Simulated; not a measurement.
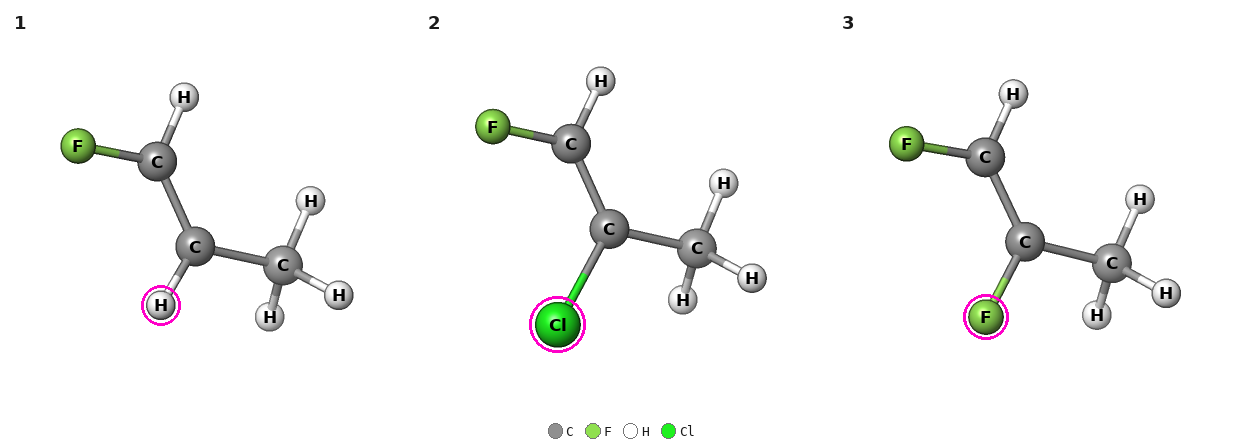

3 molecules with one skeleton, seen from the same side and at one scale; the atom that differs is circled. Each species is neutral and a spin singlet. Computed geometries: PBE0-D4/def2-TZVP optimisations, one conformation each. Properties computed with an electronic-structure code.

One atom differs, called X below: H in panel 1, Cl in panel 2, F in panel 3. Their formulas are C3H5F (`C/C=C/F`), C3H4ClF (`C/C(Cl)=C/F`), C3H4F2 (`C/C(F)=C/F`).

Rank them by the smallest angle C–C–X, lowest first (PBE0-D4/def2-TZVP).

3 (F), 2 (Cl), 1 (H).

Rank them by the length of X–C, lowest first (PBE0-D4/def2-TZVP).

1 (H), 3 (F), 2 (Cl).

Give the values. With PBE0-D4/def2-TZVP: length of X–C (Å), smallest angle C–C–X (°), largest angle C–C–X (°). With PBE0-D4/def2-TZVPP: HOMO energy (Kohn–Sham orbital) (eV), HOMO–LUMO gap (eV). With PBE-D4/def2-TZVPP: dipole moment (D).

```csv
quantity,1 (H),2 (Cl),3 (F)
length of X–C (Å),1.086,1.723,1.339
smallest angle C–C–X (°),118.1,116.4,114.4
largest angle C–C–X (°),118.7,120.1,119.7
HOMO energy (Kohn–Sham orbital) (eV),−7.22,−7.15,−7.15
HOMO–LUMO gap (eV),7.78,7.34,7.81
dipole moment (D),1.56,2.32,2.49
```

Wall-clock times with 9 atoms in the input: PBE-D4/def2-TZVPP single point (3 runs), 1.9 to 3.1 s each; PBE0-D4/def2-TZVPP single point (3 runs), 2.3 to 3.2 s each; PBE0-D4/def2-TZVP relaxation (3 runs), 18 to 25 s each. They ran on 2 threads (processor not recorded). Each time covers all that its run computed. The program was a development build.
